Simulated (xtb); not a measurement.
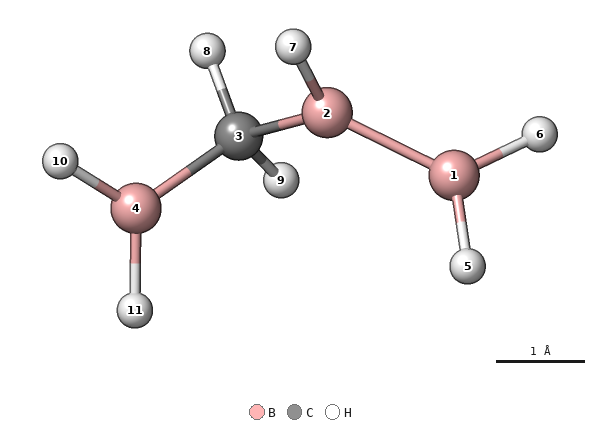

**Figure 1.** The structure as given in the input (ball-and-stick view, seen at a tilt; atoms are numbered from 1 in the order of the input). Bond lengths as drawn: B–B 1.62 Å, B–C 1.56 to 1.59 Å, B–H 1.17 to 1.18 Å and C–H 1.09 Å.

Energy and gradient calculation, with input and output: CH₇B₃

- system: CH₇B₃
- method: GFN2-xTB (xtb 6.7.1)

The geometry was optimised with GFN2-xTB.

The input (input.xyz)
```
11

B     -1.25580100     1.55043400     0.21306900
B      0.17328500     0.78832100     0.30951600
C      0.28096900    -0.79228800     0.48694900
B      0.82689900    -1.33615000    -0.87047900
H     -1.80853800     1.71640900    -0.80939100
H     -1.82073300     1.98351000     1.14665000
H      1.20513200     1.35457000     0.25230900
H      1.00683200    -0.96801100     1.28150300
H     -0.67278500    -1.23440900     0.77009500
H      1.97429200    -1.30874100    -1.10069500
H      0.09046900    -1.75364500    -1.67953500
```

File .CHRG
```
0
```

File .UHF
```
0
```

Run on 1 thread of Intel Xeon @ 2.70GHz, 189 GiB of memory available, shared host.

Command:
```bash
xtb input.xyz --grad --gfn 2 --acc 0.1 | tee out.txt
```

What the program printed
```
* xtb version 6.7.1
   ID    Z sym.   atoms
    1    5 B      1, 2, 4
    2    6 C      3
    3    1 H      5-11

           -------------------------------------------------
          |                Calculation Setup                |
           -------------------------------------------------

          program call               : xtb input.xyz --grad --gfn 2 --acc 0.1
          coordinate file            : input.xyz
          omp threads                :                     1

           -------------------------------------------------
          |                 G F N 2 - x T B                 |
           -------------------------------------------------

      * Hamiltonian:
        H0-scaling (s, p, d)           1.850000    2.230000    2.230000
        zeta-weighting                 0.500000
      * Dispersion:
        s8                             2.700000
        a1                             0.520000
        a2                             5.000000
        s9                             5.000000
      * Repulsion:
        kExp                           1.500000    1.000000
        rExp                           1.000000
      * Coulomb:
        alpha                          2.000000
        third order                    shell-resolved
        anisotropic                    true
        a3                             3.000000
        a5                             4.000000
        cn-shift                       1.200000
        cn-exp                         4.000000
        max-rad                        5.000000

          ...................................................
          :                      SETUP                      :
          :.................................................:
          :  # basis functions                  23          :
          :  # atomic orbitals                  23          :
          :  # shells                           15          :
          :  # electrons                        20          :
          :  max. iterations                   250          :
          :  Hamiltonian                  GFN2-xTB          :
          :  restarted?                      false          :
          :  GBSA solvation                  false          :
          :  PC potential                    false          :
          :  electronic temp.          300.0000000     K    :
          :  accuracy                    0.1000000          :
          :  -> integral cutoff          0.3500000E+02      :
          :  -> integral neglect         0.1000000E-08      :
          :  -> SCF convergence          0.1000000E-06 Eh   :
          :  -> wf. convergence          0.1000000E-04 e    :
          :  Broyden damping             0.4000000          :
          :  net charge                          0          :
          :  unpaired electrons                  0          :
          ...................................................

 iter      E             dE          RMSdq      gap      omega  full diag
   1     -9.1703253 -0.917033E+01  0.131E+01    3.16       0.0  T
   2     -9.4498994 -0.279574E+00  0.889E+00    2.67       1.0  T
   3     -9.4493860  0.513404E-03  0.358E+00    3.07       1.0  T
   4     -9.4688103 -0.194243E-01  0.108E+00    3.02       1.0  T
   5     -9.4778014 -0.899110E-02  0.378E-01    3.14       1.0  T
   6     -9.4784205 -0.619156E-03  0.195E-01    3.15       1.0  T
   7     -9.4786215 -0.200939E-03  0.751E-02    3.12       1.0  T
   8     -9.4786618 -0.403500E-04  0.134E-02    3.13       2.2  T
   9     -9.4786615  0.332891E-06  0.105E-02    3.13       2.9  T
  10     -9.4786620 -0.570963E-06  0.187E-03    3.13      16.2  T
  11     -9.4786621 -0.311397E-08  0.176E-03    3.13      17.1  T
  12     -9.4786621 -0.289081E-07  0.217E-04    3.13     138.9  T
  13     -9.4786621 -0.404334E-09  0.363E-05    3.13     830.6  T
  14     -9.4786621 -0.120846E-10  0.855E-06    3.13    3527.3  T

   *** convergence criteria satisfied after 14 iterations ***

         #    Occupation            Energy/Eh            Energy/eV
      -------------------------------------------------------------
         1        2.0000           -0.5625475             -15.3077
       ...           ...                  ...                  ...
         4        2.0000           -0.4770181             -12.9803
         5        2.0000           -0.4610216             -12.5450
         6        2.0000           -0.4290410             -11.6748
         7        2.0000           -0.4214221             -11.4675
         8        2.0000           -0.4156083             -11.3093
         9        2.0000           -0.4054117             -11.0318
        10        2.0000           -0.3749524             -10.2030 (HOMO)
        11                         -0.2598489              -7.0708 (LUMO)
        12                         -0.2447054              -6.6588
        13                         -0.2093103              -5.6956
        14                          0.1840485               5.0082
        15                          0.1992949               5.4231
       ...                                ...                  ...
        23                          0.4889054              13.3038
      -------------------------------------------------------------
                  HL-Gap            0.1151035 Eh            3.1321 eV
             Fermi-level           -0.3174007 Eh           -8.6369 eV

 SCC (total)                   0 d,  0 h,  0 min,  0.005 sec
 SCC setup                      ...        0 min,  0.000 sec (  3.177%)
 Dispersion                     ...        0 min,  0.000 sec (  1.112%)
 classical contributions        ...        0 min,  0.000 sec (  0.463%)
 integral evaluation            ...        0 min,  0.001 sec ( 10.173%)
 iterations                     ...        0 min,  0.003 sec ( 58.534%)
 molecular gradient             ...        0 min,  0.001 sec ( 24.189%)
 printout                       ...        0 min,  0.000 sec (  2.195%)

         :::::::::::::::::::::::::::::::::::::::::::::::::::::
         ::                     SUMMARY                     ::
         :::::::::::::::::::::::::::::::::::::::::::::::::::::
         :: total energy              -9.353371816772 Eh    ::
         :: gradient norm              0.000021475377 Eh/a0 ::
         :: HOMO-LUMO gap              3.132125471972 eV    ::
         ::.................................................::
         :: SCC energy                -9.478657984863 Eh    ::
         :: -> isotropic ES            0.048664609376 Eh    ::
         :: -> anisotropic ES          0.007662153527 Eh    ::
         :: -> anisotropic XC         -0.001149569099 Eh    ::
         :: -> dispersion             -0.004578488422 Eh    ::
         :: repulsion energy           0.125286168091 Eh    ::
         :: add. restraining           0.000000000000 Eh    ::
         :: total charge              -0.000000000000 e     ::
         :::::::::::::::::::::::::::::::::::::::::::::::::::::

           -------------------------------------------------
          |                Property Printout                |
           -------------------------------------------------

    * Orbital Energies and Occupations

         #    Occupation            Energy/Eh            Energy/eV
      -------------------------------------------------------------
         1        2.0000           -0.5625475             -15.3077
         2        2.0000           -0.4944386             -13.4544
         3        2.0000           -0.4889688             -13.3055
         4        2.0000           -0.4770181             -12.9803
         5        2.0000           -0.4610216             -12.5450
         6        2.0000           -0.4290410             -11.6748
         7        2.0000           -0.4214221             -11.4675
         8        2.0000           -0.4156083             -11.3093
         9        2.0000           -0.4054117             -11.0318
        10        2.0000           -0.3749524             -10.2030 (HOMO)
        11                         -0.2598489              -7.0708 (LUMO)
        12                         -0.2447054              -6.6588
        13                         -0.2093103              -5.6956
        14                          0.1840485               5.0082
        15                          0.1992949               5.4231
        16                          0.2484140               6.7597
        17                          0.2795483               7.6069
        18                          0.3497980               9.5185
        19                          0.3637584               9.8984
        20                          0.3724763              10.1356
        21                          0.3928668              10.6904
       ...                                ...                  ...
        23                          0.4889054              13.3038
      -------------------------------------------------------------
                  HL-Gap            0.1151035 Eh            3.1321 eV
             Fermi-level           -0.3174007 Eh           -8.6369 eV

     #   Z          covCN         q      C6AA      α(0)
     1   5 B        2.843     0.162    18.800     7.240
     2   5 B        2.809     0.177    18.607     7.207
     3   6 C        3.647    -0.199    24.804     7.156
     4   5 B        2.787     0.239    17.737     7.040
     5   1 H        0.938    -0.083     4.997     3.495
     6   1 H        0.938    -0.082     4.956     3.481
     7   1 H        0.936    -0.090     5.228     3.575
     8   1 H        0.924     0.053     2.286     2.364
     9   1 H        0.925     0.024     2.674     2.557
    10   1 H        0.939    -0.098     5.504     3.668
    11   1 H        0.939    -0.103     5.648     3.716

 Mol. C6AA /au·bohr⁶  :       1050.628708
 Mol. C8AA /au·bohr⁸  :      25133.574329
 Mol. α(0) /au        :         51.500019

Wiberg/Mayer (AO) data.
largest (>0.10) Wiberg bond orders for each atom

 ---------------------------------------------------------------------------
     #   Z sym  total        # sym  WBO       # sym  WBO       # sym  WBO
 ---------------------------------------------------------------------------
     1   5 B    3.103 --     2 B    1.092     6 H    0.961     5 H    0.958
     2   5 B    3.232 --     1 B    1.092     3 C    0.962     7 H    0.952
                             4 B    0.131
     3   6 C    3.978 --     4 B    1.063     9 H    0.972     2 B    0.962
                             8 H    0.933
     4   5 B    3.201 --     3 C    1.063    10 H    0.980    11 H    0.979
                             2 B    0.131
     5   1 H    0.993 --     1 B    0.958
     6   1 H    0.993 --     1 B    0.961
     7   1 H    0.992 --     2 B    0.952
     8   1 H    0.997 --     3 C    0.933
     9   1 H    0.999 --     3 C    0.972
    10   1 H    0.990 --     4 B    0.980
    11   1 H    0.989 --     4 B    0.979
 ---------------------------------------------------------------------------

Topologies differ in total number of bonds
Writing topology from bond orders to xtbtopo.mol

molecular dipole:
                 x           y           z       tot (Debye)
 q only:       -0.014       0.056       0.192
   full:       -0.037      -0.019       0.280       0.719
molecular quadrupole (traceless):
                xx          xy          yy          xz          yz          zz
 q only:       -0.937       0.713       0.439       0.394      -0.975       0.498
  q+dip:        1.213       0.435      -1.468       0.949      -1.221       0.255
   full:       -1.250       1.275       0.684       0.753      -2.156       0.565

           -------------------------------------------------
          | TOTAL ENERGY               -9.353371816772 Eh   |
          | GRADIENT NORM               0.000021475377 Eh/α |
          | HOMO-LUMO GAP               3.132125471972 eV   |
           -------------------------------------------------

------------------------------------------------------------------------
------------------------------------------------------------------------
 total:
 *  cpu-time:     0 d,  0 h,  0 min,  0.015 sec
 * ratio c/w:     0.986 speedup
 SCF:
 *  cpu-time:     0 d,  0 h,  0 min,  0.005 sec
 * ratio c/w:     0.983 speedup
```

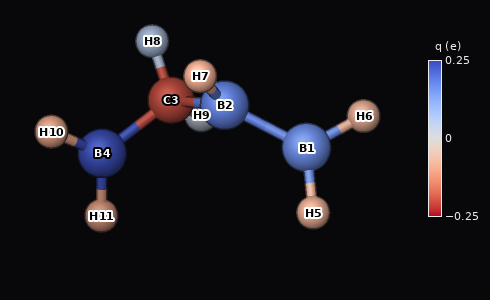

**Figure 2.** Mulliken charges, as the colour of each atom (ball-and-stick view, seen at a tilt; atoms are numbered from 1 in the order of the input). By element: B +0.16 to +0.24, C −0.20 and H −0.10 to +0.05 e.

Key numbers

- outcome: converged
- electrons treated: 20
- total energy: −9.353372 hartree
- dispersion energy: −0.004578 hartree
- basis functions: 23
- largest force: 0.000 eV/Å
- HOMO: −10.20 eV
- LUMO: −7.07 eV
- dipole moment: 0.72 D
- peak memory: 0.072 GiB

Settings chosen away from the usual ones: method = gfn2-xtb; task = gradient; x = {"accuracy": 0.1}; geo = {"prev": "A"}.
